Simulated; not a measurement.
**TaMnN2: from a guess to a relaxed structure**

Where does this trial cell of TaMnN2 go when cell and atoms are let free?

Computed with an electronic-structure code (DFT PBE, scalar-relativistic, plane waves, PAW, unless a step's input says otherwise).

### 1 The system as given

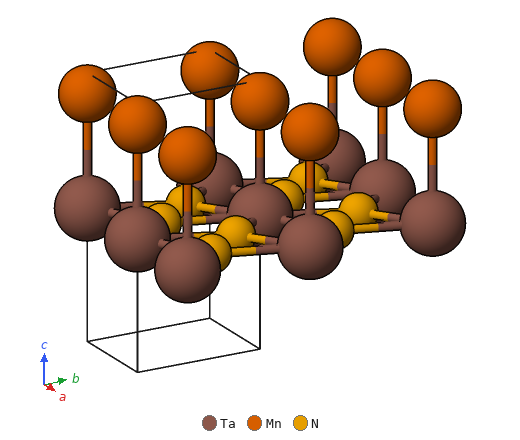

Start, viewed slightly off an axis; tantalum brown, manganese orange, nitrogen amber. 2×2×1 cells are drawn. Atoms on the faces are drawn again on the opposite ones.

Structure file:

```
Ta Mn N
1.0
     3.49958    0.00000    0.00000
    -1.74979    3.03073    0.00000
     0.00000    0.00000    5.38507
Ta Mn N
1 1 2
Cartesian
  0.0000 0.0000 2.6715
  0.0000 0.0000 4.9642
  0.0000 2.0205 2.6353
  1.7498 1.0102 2.6353
```

Recipe of the guess: random cell by space group and Wyckoff sites (P6mm, No. 183). The dimensions are guesses.

### 2 Probe: one point on a coarse mesh

The input, input.yaml:

```yaml
crystal:
  lattice:
    - [3.49958447, 0.0, 0.0]
    - [-1.74979223, 3.03072905, 0.0]
    - [0.0, 0.0, 5.38506734]
  atoms:
    - { symbol: Ta, position: [0.0, 0.0, 0.49610128] }
    - { symbol: Mn, position: [0.0, 0.0, 0.92185082], spin: 4.0 }
    - { symbol: "N", position: [0.33333333, 0.66666667, 0.48936858] }
    - { symbol: "N", position: [0.66666667, 0.33333333, 0.48936858] }
basis:
  ecutwfc: 420
kpoints:
  mp_grid: { grid: [6, 6, 4] }
hamiltonian:
  xc: pbe
scf:
  occupations: { method: gaussian, width: 0.1 }
  lower_state_search: "off"
output:
  forces: true
  stress: true
  eigenvalues: true
  populations: true
magnetization:
  spin_polarized: true
```

Started as:

```sh
> dft run input.yaml --threads 1 --pin off --max-ram 2560MiB --backend cpu --events-out ev --progress --plain --runs-dir out
```

What it wrote, cut to the lines that bear on the results:

```text
Warning: RAYON_NUM_THREADS=1 ignored (pool sized by the plan → 1); use --threads N
[...]
Pseudopotentials: kind: paw
Pseudopotential: Ta, paw, valence charge 13, recommended cutoff 420 eV (normal), Ta.paw
Pseudopotential: Mn, paw, valence charge 15, recommended cutoff 420 eV (normal), Mn.paw
Pseudopotential: N, paw, valence charge 5, recommended cutoff 420 eV (normal), N.paw
Functional definition: PBE
[...]
Crystal: 4 atoms, lattice volume = 57.116 Å³
Basis set: ecut = 420 eV, 1103 PW (Γ), exchange–correlation on 48×48×72 points (8 copies of the dense FFT grid, shifted against one another)
Bands: 26, of which v1, the nominal top of the filled ones, is band 19 counted from 1 (18 counted from 0)
Symmetry: 12 space group operations
[...]
Fermi energy:    11.543929 eV
[...]
--- Forces (eV/Å), atoms counted from 1 ---
  atom   1  Ta    -0.00000000     0.00000000    -3.77059197
  atom   2  Mn    -0.00000000    -0.00000000     3.73125506
  atom   3  N     -0.00000000    -0.00000000     0.01964011
  atom   4  N      0.00000000     0.00000000     0.01964011
[...]
--- Stress (GPa, compression-positive) ---
       40.657568       0.000000       0.000000
        0.000000      40.657568       0.000000
        0.000000       0.000000      22.191484
  P = ⅓ Tr σ = 34.5022 GPa (345.022 kbar)
--- Band table (eV; the first three rows and the last of 42) ---
[... band rows left out ...]
[...]
--- Löwdin populations: 4 sites ---
  site symbol       q [e]    m [muB]
     0     Ta     12.3152    -0.2268
     1     Mn     14.5433     4.2064
     2      N      5.4765     0.1490
     3      N      5.4765     0.1490
  spilling = 0.004961 (of n_electrons = 38.000000)
```

Run time: 11 s. Hardware: 1 thread of Intel Xeon at 2.70GHz, shared host; peak memory 0.4 GiB.

By site:

| atom | moment in the atom's sphere (μB) | Löwdin electrons |
| --- | --- | --- |
| Ta1 | -0.09 | 12.32 |
| Mn2 | 3.59 | 14.54 |
| N3 | 0.12 | 5.48 |
| N4 | 0.12 | 5.48 |

The Löwdin counts miss 0.19 of the 38 electrons, which the atomic orbitals do not span, so they are no charges.

Read-out: pressure 34.5 GPa, largest force 3.77 eV/Å, gap on this mesh none (metal). A cheap, loose relaxation comes first.

### 3 Coarse relaxation

Edit input.yaml of step 2 so:

```diff
@@ -26 +26,6 @@
   spin_polarized: true
+relax:
+  adjacent_minimum: "off"
+  f_tol: 0.04
+  max_steps: 70
+  cell: { stress_tol: 0.4 }
```

Started as:

```sh
> dft run input.yaml --threads 1 --pin off --max-ram 2560MiB --backend cpu --events-out ev --progress --plain --runs-dir out
```

What it wrote:

```text
Warning: RAYON_NUM_THREADS=1 ignored (pool sized by the plan → 1); use --threads N
Engine: dft, x86_64-unknown-linux-gnu
Pseudopotentials: kind: paw
Pseudopotential: Ta, paw, valence charge 13, recommended cutoff 420 eV (normal), Ta.paw
Pseudopotential: Mn, paw, valence charge 15, recommended cutoff 420 eV (normal), Mn.paw
Pseudopotential: N, paw, valence charge 5, recommended cutoff 420 eV (normal), N.paw
Functional definition: PBE
  parameter kappa = 0.804
  parameter beta = 0.06672455060314922
  exchange = pbe_x(kappa = kappa, mu = beta*pi^2/3)
  correlation = pbe_c(beta = beta)
Crystal: 4 atoms, lattice volume = 57.116 Å³
Basis set: ecut = 420 eV, 1103 PW (Γ), exchange–correlation on 48×48×72 points (8 copies of the dense FFT grid, shifted against one another)
Bands: 26, of which v1, the nominal top of the filled ones, is band 19 counted from 1 (18 counted from 0)
Symmetry: 12 space group operations
Space group: P6mm (ITA 183), of the structure as read, at distance tolerance 3.9e-5 Å
Magnetic group: BNS 183.185 (UNI 1415), of the structure as read, at distance tolerance 3.9e-5 Å
k-points: 21 of 144 (time reversal used)
Non-local potential: Ta, projectors of the file, l = 0: 3, l = 1: 2, l = 2: 2, l = 3: 1
Non-local potential: Mn, projectors of the file, l = 0: 3, l = 1: 2, l = 2: 3, l = 3: 1
Non-local potential: N, projectors of the file, l = 0: 2, l = 1: 2, l = 2: 1
PAW form: soft (Blöchl's): semilocal exchange-correlation on the pseudo side does not see the compensation charge
PAW one-centre angular grid: Ta, 590 points (default); XC on 64 Gauss nodes
PAW one-centre angular grid: Mn, 590 points (default); XC on 64 Gauss nodes
PAW one-centre angular grid: N, 110 points (default); XC on 64 Gauss nodes
Initial density: superposition of atomic densities (chi_scale 0.1, normalization cell, long waves kept (reshape's long-wave potential 0.16 eV rms))
Starting moments: Σ|m| = 4 μB on 1 of 4 sites
Initial wavefunctions: pseudopotential atomic-orbital guess
Functional: x = pbe(κ = 0.804, μ = 0.2195149727645171), c = pbe(β = 0.06672455060314922)
SCF iter   1: F=—  HF=-14599.494827 eV  |F-HF|=—  |Δ(HF+E_count)|=         —  Δρ=3.38e-1 (↑8.69e-2 ↓3.38e-1)  dr2=1.50e2  dr2_m=9.41e0  M=0.951 μB ∫|m|=1.132 μB  β_m=0.30  ethr=3.10e-3  ⟨swp⟩=5.5  Hψ=4285  notcnv=0
preconditioner: auto → Kerker (q_TF=auto, 2.549 Å⁻¹)  [metal: Δε(μ)=0.013 eV  Ē_g=7.999 eV  σ=0.100 eV  W_gap=0.07  n_scr=22 (ndim 8)  ℏωp=23.0 eV  f_vac=0.000  D(μ)=5.67/eV (n_scr^D=72)]
spin=Collinear: Kerker preconditioning applied to the charge; magnetization (m = ρ↑ − ρ↓) channel mixes plain (no charge-response kernel on spin).
SCF iter   2: F=—  HF=-14598.930315 eV  |F-HF|=—  |Δ(HF+E_count)|=   5.65e-1  Δρ=2.55e-1 (↑2.55e-1 ↓1.13e-1)  dr2=9.87e1  dr2_m=3.26e0  M=2.972 μB ∫|m|=3.066 μB  β_m=0.30  ethr=3.10e-3  ⟨swp⟩=4.0  Hψ=3009  notcnv=0  defer=50
SCF iter   3: F=—  HF=-14592.836998 eV  |F-HF|=—  |Δ(HF+E_count)|=    6.09e0  Δρ=3.98e-2 (↑2.88e-2 ↓3.98e-2)  dr2=1.67e0  dr2_m=1.72e-1  M=4.197 μB ∫|m|=4.502 μB  β_m=0.30  ethr=3.10e-3  ⟨swp⟩=3.7  Hψ=2767  notcnv=0  defer=40
SCF iter   4: F=—  HF=-14592.695734 eV  |F-HF|=—  |Δ(HF+E_count)|=   1.41e-1  Δρ=2.72e-2 (↑2.00e-2 ↓2.72e-2)  dr2=1.75e0  dr2_m=8.50e-2  M=3.842 μB ∫|m|=4.205 μB  β_m=0.30  ethr=3.10e-3  ⟨swp⟩=2.3  Hψ=2407  notcnv=0  defer=43
SCF iter   5: F=—  HF=-14592.609387 eV  |F-HF|=—  |Δ(HF+E_count)|=   8.63e-2  Δρ=1.87e-2 (↑1.87e-2 ↓1.15e-2)  dr2=4.25e-2  dr2_m=1.13e-1  M=4.184 μB ∫|m|=4.507 μB  β_m=0.30  ethr=3.10e-3  ⟨swp⟩=2.0  Hψ=1461  notcnv=0  defer=43
SCF iter   6: F=—  HF=-14592.614610 eV  |F-HF|=—  |Δ(HF+E_count)|=   5.22e-3  Δρ=1.21e-2 (↑1.21e-2 ↓1.08e-2)  dr2=2.57e-2  dr2_m=6.48e-2  M=4.231 μB ∫|m|=4.562 μB  β_m=0.30  ethr=1.12e-4  ⟨swp⟩=2.2  Hψ=1903  notcnv=0  defer=41
Mixer restart at iter 6: flushing history
spin-set hold released at iteration 6 (the charge has settled, or the pull on large starting moments outlasts its swing): the magnetisation degrees of freedom join the quasi-Newton model from the next iteration; the mixer history was flushed
SCF iter   7: F=—  HF=-14592.622552 eV  |F-HF|=—  |Δ(HF+E_count)|=   7.94e-3  Δρ=9.06e-3 (↑8.17e-3 ↓9.06e-3)  dr2=2.43e-2  dr2_m=3.58e-2  M=4.259 μB ∫|m|=4.598 μB  β_m=0.65  ethr=6.75e-5  ⟨swp⟩=1.6  Hψ=1196  notcnv=0  defer=41
SCF iter   8: F=—  HF=-14592.646062 eV  |F-HF|=—  |Δ(HF+E_count)|=   2.35e-2  Δρ=8.86e-3 (↑5.49e-3 ↓8.86e-3)  dr2=1.40e-1  dr2_m=2.67e-3  M=4.232 μB ∫|m|=4.611 μB  β_m=0.46  ethr=6.41e-5  ⟨swp⟩=2.1  Hψ=1832  notcnv=0  defer=41
SCF iter   9: F=—  HF=-14592.635560 eV  |F-HF|=—  |Δ(HF+E_count)|=   1.05e-2  Δρ=1.14e-3 (↑1.14e-3 ↓1.02e-3)  dr2=2.20e-3  dr2_m=3.47e-4  M=4.292 μB ∫|m|=4.665 μB  β_m=0.60  ethr=6.41e-5  ⟨swp⟩=2.0  Hψ=1913  notcnv=0  defer=42
SCF iter  10: F=—  HF=-14592.636041 eV  |F-HF|=—  |Δ(HF+E_count)|=   4.81e-4  Δρ=1.11e-3 (↑5.04e-4 ↓1.11e-3)  dr2=1.64e-3  dr2_m=1.69e-4  M=4.294 μB ∫|m|=4.674 μB  β_m=0.80  ethr=5.78e-6  ⟨swp⟩=1.5  Hψ=1180  notcnv=0  defer=42
SCF iter  11: F=—  HF=-14592.636146 eV  |F-HF|=—  |Δ(HF+E_count)|=   1.05e-4  Δρ=2.38e-4 (↑2.38e-4 ↓1.99e-4)  dr2=9.27e-5  dr2_m=4.13e-6  M=4.301 μB ∫|m|=4.687 μB  β_m=0.90  ethr=4.32e-6  ⟨swp⟩=1.9  Hψ=1352  notcnv=0  defer=42
SCF iter  12: F=—  HF=-14592.635934 eV  |F-HF|=—  |Δ(HF+E_count)|=   2.12e-4  Δρ=1.07e-4 (↑7.16e-5 ↓1.07e-4)  dr2=2.39e-5  dr2_m=4.88e-7  M=4.301 μB ∫|m|=4.687 μB  β_m=0.95  ethr=2.44e-7  ⟨swp⟩=2.1  Hψ=1342  notcnv=0  defer=42
SCF iter  13: F=—  HF=-14592.635936 eV  |F-HF|=—  |Δ(HF+E_count)|=   1.44e-6  Δρ=3.10e-5 (↑2.92e-5 ↓3.10e-5)  dr2=2.00e-6  dr2_m=1.52e-7  M=4.301 μB ∫|m|=4.687 μB  β_m=0.97  ethr=6.29e-8  ⟨swp⟩=2.1  Hψ=1386  notcnv=0  defer=42
SCF iter  14: F=—  HF=-14592.635936 eV  |F-HF|=—  |Δ(HF+E_count)|=   3.73e-7  Δρ=1.67e-5 (↑1.67e-5 ↓1.30e-5)  dr2=4.95e-7  dr2_m=2.73e-8  M=4.301 μB ∫|m|=4.687 μB  β_m=0.99  ethr=5.27e-9  ⟨swp⟩=2.0  Hψ=1358  notcnv=0  defer=42
SCF iter  15: F=—  HF=-14592.635936 eV  |F-HF|=—  |Δ(HF+E_count)|=   2.59e-8  Δρ=9.65e-6 (↑6.55e-6 ↓9.65e-6)  dr2=1.53e-7  dr2_m=5.88e-9  M=4.301 μB ∫|m|=4.687 μB  β_m=0.99  ethr=1.30e-9  ⟨swp⟩=2.1  Hψ=1397  notcnv=0  defer=42
SCF iter  16: F=-14592.635936 eV  HF=-14592.635936 eV  |F-HF|=1.37e-8  |Δ(HF+E_count)|=   6.12e-9  Δρ=3.16e-6 (↑1.24e-6 ↓3.16e-6)  dr2=1.58e-8  dr2_m=8.55e-10  M=4.301 μB ∫|m|=4.687 μB  ethr=2.63e-10  ⟨swp⟩=8.6  Hψ=3979  notcnv=0
SCF 1 converged in 16 iterations: F = -14592.635936 eV  dr2 = 1.58e-8
relax step   1: F+E_penalty+E_count = -14592.63593624 eV  Δ(F+E_penalty+E_count) = +0.000e0 eV  max|allowed force component| = 3.771e0 eV/Å  Δτ_max = 0.0000 Å  P = +34.502 GPa  Ω = 57.116 Å³  (16 SCF iters, dr2 threshold 1.00e-7 eV, accepted)
[... from here on, the SCF cycles and remarks between the steps are left out ...]
relax step   2: F+E_penalty+E_count = -14594.02187258 eV  Δ(F+E_penalty+E_count) = -1.386e0 eV  max|allowed force component| = 1.232e0 eV/Å  Δτ_max = 0.1818 Å  P = +7.460 GPa  Ω = 62.587 Å³  energy of the carried Pulay correction = -1.095e-2 eV  (11 SCF iters, dr2 threshold 4.00e-7 eV, accepted)
relax step   3: F+E_penalty+E_count = -14594.17167577 eV  Δ(F+E_penalty+E_count) = -1.498e-1 eV  max|allowed force component| = 6.341e-1 eV/Å  Δτ_max = 0.0372 Å  P = +1.805 GPa  Ω = 65.670 Å³  energy of the carried Pulay correction = -1.669e-2 eV  (10 SCF iters, dr2 threshold 4.00e-7 eV, accepted)
relax step   4: F+E_penalty+E_count = -14594.28615936 eV  Δ(F+E_penalty+E_count) = -1.145e-1 eV  max|allowed force component| = 1.028e0 eV/Å  Δτ_max = 0.0879 Å  P = -2.095 GPa  Ω = 67.509 Å³  energy of the carried Pulay correction = -1.998e-2 eV  (10 SCF iters, dr2 threshold 4.00e-7 eV, accepted)
relax step   5: F+E_penalty+E_count = -14594.50761230 eV  Δ(F+E_penalty+E_count) = -2.215e-1 eV  max|allowed force component| = 1.461e0 eV/Å  Δτ_max = 0.1949 Å  P = -9.282 GPa  Ω = 67.025 Å³  energy of the carried Pulay correction = -1.913e-2 eV  (12 SCF iters, dr2 threshold 4.00e-7 eV, accepted)
relax step   6: F+E_penalty+E_count = -14594.65920050 eV  Δ(F+E_penalty+E_count) = -1.516e-1 eV  max|allowed force component| = 4.779e-1 eV/Å  Δτ_max = 0.0498 Å  P = -1.966 GPa  Ω = 63.890 Å³  energy of the carried Pulay correction = -1.341e-2 eV  (9 SCF iters, dr2 threshold 4.00e-7 eV, accepted)
relax step   7: F+E_penalty+E_count = -14594.70522442 eV  Δ(F+E_penalty+E_count) = -4.602e-2 eV  max|allowed force component| = 4.260e-1 eV/Å  Δτ_max = 0.0409 Å  P = -1.130 GPa  Ω = 62.798 Å³  energy of the carried Pulay correction = -1.135e-2 eV  (9 SCF iters, dr2 threshold 4.00e-7 eV, accepted)
relax step   8: F+E_penalty+E_count = -14594.75728581 eV  Δ(F+E_penalty+E_count) = -5.206e-2 eV  max|allowed force component| = 5.476e-1 eV/Å  Δτ_max = 0.1680 Å  P = +1.492 GPa  Ω = 59.543 Å³  energy of the carried Pulay correction = -4.984e-3 eV  (12 SCF iters, dr2 threshold 4.00e-7 eV, accepted)
relax step   9: F+E_penalty+E_count = -14594.76811692 eV  Δ(F+E_penalty+E_count) = -1.083e-2 eV  max|allowed force component| = 2.109e-1 eV/Å  Δτ_max = 0.0621 Å  P = -0.269 GPa  Ω = 60.355 Å³  energy of the carried Pulay correction = -6.605e-3 eV  (9 SCF iters, dr2 threshold 4.00e-7 eV, accepted)
relax step  10: F+E_penalty+E_count = -14594.77029115 eV  Δ(F+E_penalty+E_count) = -2.174e-3 eV  max|allowed force component| = 1.323e-2 eV/Å  Δτ_max = 0.0185 Å  P = -0.078 GPa  Ω = 60.373 Å³  energy of the carried Pulay correction = -6.642e-3 eV  (7 SCF iters, dr2 threshold 4.00e-7 eV, accepted)
relax step  11: F+E_penalty+E_count = -14594.77898702 eV  Δ(F+E_penalty+E_count) = -8.696e-3 eV  max|allowed force component| = 1.400e-2 eV/Å  Δτ_max = 0.0000 Å  P = +0.124 GPa  Ω = 60.373 Å³  stress off target by 2.06e-1 GPa  SCF on the basis re-selected at this cell (its energy is not comparable with the rows above)  (8 SCF iters)
basis re-selected at this cell: Δ(F+E_penalty+E_count) = -8.696e-3 eV, ΔP = +0.202 GPa vs the last step (what re-selecting the basis moved, of the pressure what is left beyond the Pulay correction that the steps carried, after the strain that the cell walked since its last selection, with what the two solves' SCF thresholds leave and, on support functions, any second-order correction that the steps lacked; it is no measure of the basis error at this ecutwfc). The dense FFT grid was sized anew with the basis: this SCF ran on 24×24×40 points, the steps before it on 24×24×36, so part of this shift can come from that change (see relax.cell in the input reference). This SCF's stress stands 2.06e-1 GPa from its target on what of the cell is left free (relax.cell.stress_tol is 4.00e-1 GPa) and its largest allowed force component is 1.40e-2 eV/Å (relax.f_tol is 4.00e-2 eV/Å): within both
SCF converged after 8 iterations
Magnetization: 4.3693 μB (21.1847 up, 16.8153 down)
Absolute magnetization: 4.6178 μB (∫|ρ↑−ρ↓|, with the PAW one-centre terms)
Spin contamination: 0.2372 ħ² per cell (⟨S²⟩ above its minimum at these occupations)
Per-site moments (μB) at R_I (Å): [(-0.02347306739282591, 0.8909846496857501), (4.0706406674342865, 1.0696338377112369), (-0.0210494515846919, 0.853806417487464), (-0.021049451584691962, 0.853806417487464)]
Free energy (F): -14594.778987 eV
Harris-Foulkes:  -14594.778987 eV  (|F-HF|=5.46e-11)
Internal energy: -14594.763912 eV  (E = F + TS)
E sigma→0 (E₀):  -14594.771450 eV
Entropy (-TS):   -0.015075 eV (-3.769 meV/atom)
Fermi energy:    10.719038 eV
--- Per-component energies (eV) ---
  E_band       = -490.901899
  E_kinetic    = 918.121134
  E_local      = -3769.656044  (includes V_loc(G=0)·N_el)
  E_nonlocal   = 361.579956
  E_hartree    = 1476.394254
  E_xc         = -446.224958
  E_vxc        = -494.125527  (∫ρ·V_xc dr)
  E_paw        = -9956.964328  (= ΣΔE_a)
  E_vpaw       = -459.610844  (= ΣTr[D̂ρ^β])
  E_aug_tail   = 0.000355  (compensation charges beyond the density's cutoff)
  E_ewald      = -3178.014282
  E_smearing   = -0.015075  (= −TS)
  E_closure    = -0.000000  (closes the sum)
  Σ components = -14594.778987   (vs F -14594.778987, Δ=0.00e0)
--- Forces (eV/Å), atoms counted from 1 ---
  atom   1  Ta     0.00000000     0.00000000     0.01400497
  atom   2  Mn    -0.00000000    -0.00000000    -0.00032971
  atom   3  N     -0.00000000     0.00000000    -0.00683739
  atom   4  N     -0.00000000     0.00000000    -0.00683739
  max |Σ_I F_I| component: 4.80e-7 eV/Å
--- Stress (GPa, compression-positive) ---
        0.206012       0.000000      -0.000000
       -0.000000       0.206012      -0.000000
       -0.000000      -0.000000      -0.039376
  P = ⅓ Tr σ = 0.1242 GPa (1.242 kbar)
--- Band table (eV; the first three rows and the last of 42) ---
  k-point 0 ↑: bands = ["-70.7384", "-57.0118", "-39.5819", "-39.5819", "-39.3176", "-23.6356", "-23.5013", "-23.5013", "-6.2874", "0.5658", "4.0796", "4.0796", "4.6543", "6.9661", "7.5630", "7.7726", "7.7726", "8.0180", "8.0180", "10.2128", "10.2128", "11.1198", "15.3810", "15.3810", "15.5062", "16.2403"]
[... 3 lines left out ...]
--- Relaxed structure (10 steps of the walk, 10 accepted, 1 SCFs on fresh bases) ---
  F+E_penalty+E_count = -14594.77898702 eV   max|allowed force component| = 1.400e-2 eV/Å   (the final SCF, on the basis selected at the relaxed cell)
  cell:  # Å, volume = 60.3733 Å³
    - [3.585057199797945, -2.957256411457893e-9, -3.616949873530333e-33]
    - [-1.7925285973379133, 3.1047506105239524, -2.0817271109539708e-33]
    - [-5.565666104993033e-33, -6.912198227168767e-33, 5.424029852085202]
  atoms:
    - { symbol: Ta, position: [3.917208795630613e-34, -2.1976585817801916e-34, 0.422738724622145] }
    - { symbol: Mn, position: [-6.88872257014354e-34, 6.275241978573242e-34, 0.9008061022911579] }
    - { symbol: N, position: [0.33333333333333337, 0.6666666666666666, 0.5365722165433485] }
    - { symbol: N, position: [0.6666666666666667, 0.3333333333333333, 0.5365722165433485] }
--- Löwdin populations: 4 sites ---
  site symbol       q [e]    m [muB]
     0     Ta     12.3455    -0.0249
     1     Mn     14.3203     4.4588
     2      N      5.5441    -0.0310
     3      N      5.5441    -0.0310
  spilling = 0.006473 (of n_electrons = 38.000000)
```

Run time: 1.7 min. Hardware: 1 thread of Intel Xeon at 2.70GHz, shared host; peak memory 0.42 GiB.

Step by step:

```
step  E - E(step 1) (eV/cell)  largest force component (eV/Å)  pressure (GPa)  volume (Å³)
   1                   0.0000                          3.7706           34.50        57.12
   2                  -1.3859                          1.2316            7.46        62.59
   3                  -1.5357                          0.6341            1.81        65.67
   4                  -1.6502                          1.0277           -2.09        67.51
   5                  -1.8717                          1.4607           -9.28        67.03
   6                  -2.0233                          0.4779           -1.97        63.89
   7                  -2.0693                          0.4260           -1.13        62.80
   8                  -2.1213                          0.5476            1.49        59.54
   9                  -2.1322                          0.2109           -0.27        60.35
  10                  -2.1344                          0.0132           -0.08        60.37
  11                  -2.1431                          0.0140            0.12        60.37
```

Step 1 is the start. Step 11 repeats the geometry before it on a plane-wave basis chosen anew for that cell, so its energy need not be comparable with the rows above.

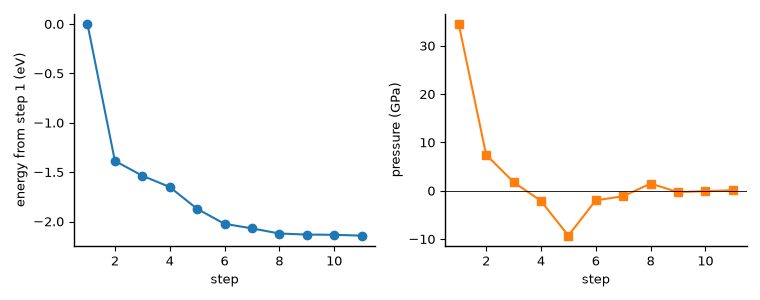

Energy and pressure along the relaxation.

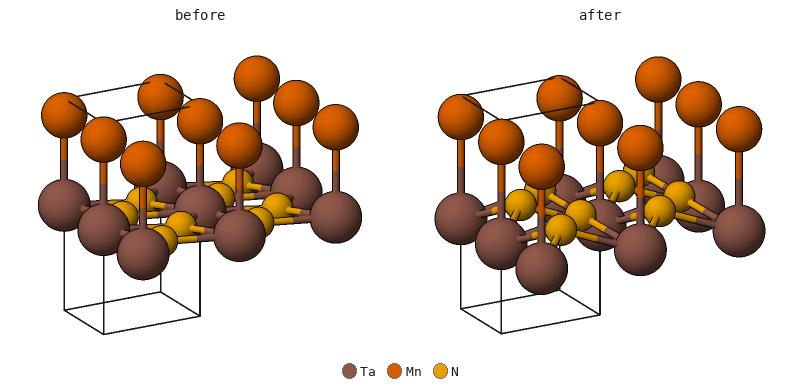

Before and after, at one scale.

|  | before | after | change |
| --- | --- | --- | --- |
| a (Å) | 3.500 | 3.585 | +2.4 % |
| b (Å) | 3.500 | 3.585 | +2.4 % |
| c (Å) | 5.385 | 5.424 | +0.7 % |
| volume (Å³/atom) | 14.28 | 15.09 | +5.7 % |
| shortest distance (Å) | 2.020 | 2.070 | +2.4 % |
| space group (0.01 Å) | P6mm | P6mm | same |

The run keeps the 12 symmetry operations of the start, so it could not have lowered the symmetry.

Per atom:

| atom | moment in the atom's sphere (μB) | Löwdin electrons |
| --- | --- | --- |
| Ta1 | -0.02 | 12.35 |
| Mn2 | 4.07 | 14.32 |
| N3 | -0.02 | 5.54 |
| N4 | -0.02 | 5.54 |

The Löwdin counts miss 0.25 of the 38 electrons, which the atomic orbitals do not span, so they are no charges.

[end of part 1 of 4]
